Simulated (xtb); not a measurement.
## C$_{2}$H$_{5}$Si$_{2}$: frequency calculation (part 1 of 2)

The run: frequency calculation of C$_{2}$H$_{5}$Si$_{2}$, multiplicity 2. Method and program: GFN2-xTB (xtb 6.7.1).

The geometry was optimised with GFN2-xTB.

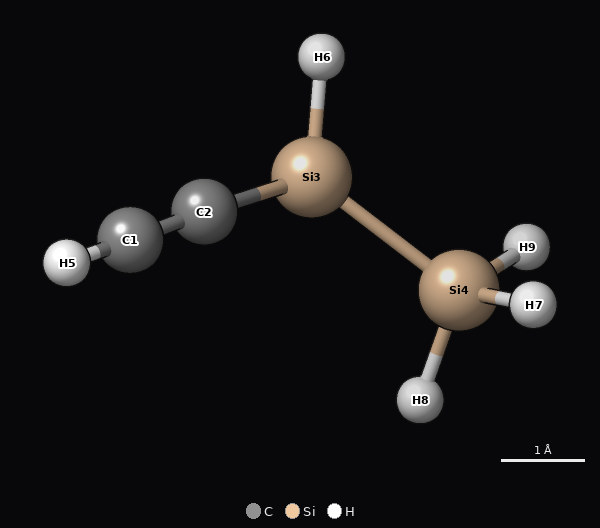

Fig. 1: The structure as given in the input (ball-and-stick view, seen at a tilt; atoms are numbered from 1 in the order of the input). Bond lengths as drawn: C–C 1.21 Å, C–H 1.05 Å, C–Si 1.83 Å, H–Si 1.47 Å and Si–Si 2.28 Å.

Input (input.xyz)
```
9

C      1.33467    -0.33344    -2.47239
C      1.03543     0.10938    -1.38902
Si     0.65733     0.65097     0.32124
Si    -1.09672    -0.28238     1.43000
H      1.57942    -0.69096    -3.43121
H      0.93350     2.09408     0.33812
H     -2.45281    -0.07660     0.89996
H     -0.89125    -1.73274     1.50873
H     -1.09956     0.26170     2.79456
```

File input.inp
```
$hess
   sccacc=0.05
$end
```

Launched with:
```bash
xtb input.xyz --gfn2 -c 0 -u 1 --hess -I input.inp --parallel 1 > xtb.out
```

What the program printed
```
* xtb version 6.7.1
   ID    Z sym.   atoms
    1    6 C      1, 2
    2   14 Si     3, 4
    3    1 H      5-9

           -------------------------------------------------
          |                Calculation Setup                |
           -------------------------------------------------

          program call               : xtb input.xyz --gfn2 -c 0 -u 1 --hess -I input.inp --parallel 1
          coordinate file            : input.xyz
          omp threads                :                     1

           -------------------------------------------------
          |                 G F N 2 - x T B                 |
           -------------------------------------------------

      * Hamiltonian:
        H0-scaling (s, p, d)           1.850000    2.230000    2.230000
        zeta-weighting                 0.500000
      * Dispersion:
        s8                             2.700000
        a1                             0.520000
        a2                             5.000000
        s9                             5.000000
      * Repulsion:
        kExp                           1.500000    1.000000
        rExp                           1.000000
      * Coulomb:
        alpha                          2.000000
        third order                    shell-resolved
        anisotropic                    true
        a3                             3.000000
        a5                             4.000000
        cn-shift                       1.200000
        cn-exp                         4.000000
        max-rad                        5.000000

          ...................................................
          :                      SETUP                      :
          :.................................................:
          :  # basis functions                  33          :
          :  # atomic orbitals                  31          :
          :  # shells                           15          :
          :  # electrons                        21          :
          :  max. iterations                   250          :
          :  Hamiltonian                  GFN2-xTB          :
          :  restarted?                      false          :
          :  GBSA solvation                  false          :
          :  PC potential                    false          :
          :  electronic temp.          300.0000000     K    :
          :  accuracy                    1.0000000          :
          :  -> integral cutoff          0.2500000E+02      :
          :  -> integral neglect         0.1000000E-07      :
          :  -> SCF convergence          0.1000000E-05 Eh   :
          :  -> wf. convergence          0.1000000E-03 e    :
          :  Broyden damping             0.4000000          :
          :  net charge                          0          :
          :  unpaired electrons                  1          :
          ...................................................

 iter      E             dE          RMSdq      gap      omega  full diag
   1    -10.2884115 -0.102884E+02  0.777E+00    2.19       0.0  T
   2    -10.3311232 -0.427117E-01  0.517E+00    1.89       1.0  T
   3    -10.3157404  0.153828E-01  0.239E+00    2.10       1.0  T
   4    -10.3207825 -0.504217E-02  0.153E+00    1.88       1.0  T
   5    -10.3365043 -0.157218E-01  0.706E-01    1.98       1.0  T
   6    -10.3384086 -0.190436E-02  0.314E-01    1.99       1.0  T
   7    -10.3384203 -0.116482E-04  0.259E-01    1.98       1.0  T
   8    -10.3384581 -0.378531E-04  0.680E-02    1.98       1.0  T
   9    -10.3384640 -0.580564E-05  0.355E-02    1.98       1.0  T
  10    -10.3384644 -0.402341E-06  0.935E-03    1.99       3.6  T
  11    -10.3384646 -0.226858E-06  0.287E-03    1.99      11.6  T
  12    -10.3384646 -0.708736E-08  0.807E-04    1.99      41.3  T
  13    -10.3384646  0.382450E-11  0.418E-04    1.99      79.7  T

   *** convergence criteria satisfied after 13 iterations ***

         #    Occupation            Energy/Eh            Energy/eV
      -------------------------------------------------------------
         1        2.0000           -0.7390699             -20.1111
       ...           ...                  ...                  ...
         5        2.0000           -0.4258602             -11.5882
         6        2.0000           -0.4227452             -11.5035
         7        2.0000           -0.4194346             -11.4134
         8        2.0000           -0.4120039             -11.2112
         9        2.0000           -0.4092835             -11.1372
        10        2.0000           -0.3745710             -10.1926
        11        1.0000           -0.2794938              -7.6054 (HOMO)
        12                         -0.2065414              -5.6203 (LUMO)
        13                         -0.1962463              -5.3401
        14                         -0.1809798              -4.9247
        15                         -0.1732991              -4.7157
        16                         -0.1524974              -4.1497
       ...                                ...                  ...
        31                          1.3545285              36.8586
      -------------------------------------------------------------
                  HL-Gap            0.0729524 Eh            1.9851 eV
             Fermi-level           -0.2850250 Eh           -7.7559 eV

 SCC (total)                   0 d,  0 h,  0 min,  0.014 sec
 SCC setup                      ...        0 min,  0.000 sec (  1.176%)
 Dispersion                     ...        0 min,  0.000 sec (  0.542%)
 classical contributions        ...        0 min,  0.000 sec (  0.214%)
 integral evaluation            ...        0 min,  0.002 sec ( 14.999%)
 iterations                     ...        0 min,  0.007 sec ( 51.238%)
 molecular gradient             ...        0 min,  0.004 sec ( 29.879%)
 printout                       ...        0 min,  0.000 sec (  1.792%)

         :::::::::::::::::::::::::::::::::::::::::::::::::::::
         ::                     SUMMARY                     ::
         :::::::::::::::::::::::::::::::::::::::::::::::::::::
         :: total energy             -10.146324181119 Eh    ::
         :: gradient norm              0.000070548795 Eh/a0 ::
         :: HOMO-LUMO gap              1.985135432051 eV    ::
         ::.................................................::
         :: SCC energy               -10.338462415137 Eh    ::
         :: -> isotropic ES            0.015163899114 Eh    ::
         :: -> anisotropic ES         -0.002591947693 Eh    ::
         :: -> anisotropic XC          0.012065075354 Eh    ::
         :: -> dispersion             -0.006102943876 Eh    ::
         :: repulsion energy           0.192138234018 Eh    ::
         :: add. restraining           0.000000000000 Eh    ::
         :: total charge              -0.000000000000 e     ::
         :::::::::::::::::::::::::::::::::::::::::::::::::::::

           -------------------------------------------------
          |                Numerical Hessian                |
           -------------------------------------------------
step length          :   0.00500
SCC accuracy         :   0.05000
Hessian scale factor :   1.00000
frozen atoms in %    :   0.00000    0
RMS gradient         :   0.00007
estimated CPU  time      0.01 min

writing file <hessian>.

 projected vibrational frequencies (cm⁻¹)
eigval :       -0.00    -0.00    -0.00     0.00     0.00     0.00
eigval :       61.68    82.79   216.53   242.64   310.15   415.66
eigval :      460.66   500.90   608.39   622.90   679.81   715.69
eigval :      788.74   803.90   843.31  2133.15  2167.46  2183.16
eigval :     2195.27  2214.33  3348.93
           -------------------------------------------------
          |                Property Printout                |
           -------------------------------------------------

    * Orbital Energies and Occupations

         #    Occupation            Energy/Eh            Energy/eV
      -------------------------------------------------------------
         1        2.0000           -0.7390708             -20.1111
         2        2.0000           -0.6284012             -17.0997
         3        2.0000           -0.5863048             -15.9542
         4        2.0000           -0.5017908             -13.6544
         5        2.0000           -0.4258605             -11.5883
         6        2.0000           -0.4227465             -11.5035
         7        2.0000           -0.4194351             -11.4134
         8        2.0000           -0.4120042             -11.2112
         9        2.0000           -0.4092837             -11.1372
        10        2.0000           -0.3745716             -10.1926
        11        1.0000           -0.2794932              -7.6054 (HOMO)
        12                         -0.2065417              -5.6203 (LUMO)
        13                         -0.1962470              -5.3402
        14                         -0.1809810              -4.9247
        15                         -0.1733000              -4.7157
        16                         -0.1524981              -4.1497
        17                         -0.1348002              -3.6681
        18                         -0.1037391              -2.8229
        19                         -0.0854081              -2.3241
        20                         -0.0473562              -1.2886
        21                         -0.0304064              -0.8274
        22                          0.0282649               0.7691
       ...                                ...                  ...
        31                          1.3545281              36.8586
      -------------------------------------------------------------
                  HL-Gap            0.0729514 Eh            1.9851 eV
             Fermi-level           -0.2850249 Eh           -7.7559 eV

     #   Z          covCN         q      C6AA      α(0)
     1   6 C        1.910    -0.089    33.550     9.354
     2   6 C        1.863    -0.127    34.705     9.516
     3  14 Si       2.753     0.297   183.862    29.777
     4  14 Si       3.703     0.356   100.771    19.225
     5   1 H        0.928     0.066     2.130     2.282
     6   1 H        0.917    -0.088     5.163     3.554
     7   1 H        0.916    -0.125     6.531     3.997
     8   1 H        0.917    -0.140     7.223     4.203
     9   1 H        0.917    -0.149     7.657     4.328

 Mol. C6AA /au·bohr⁶  :       2174.494368
 Mol. C8AA /au·bohr⁸  :      90541.693332
 Mol. α(0) /au        :         86.235769

Wiberg/Mayer (AO) data.
largest (>0.10) Wiberg bond orders for each atom
```

Timing: the xtb run behind this (9 atoms in its input) took 0.69 s (wall time) on one thread of Intel Xeon at 2.5 GHz (Skylake/Cascade Lake). The host was shared with other jobs, which can slow a run.
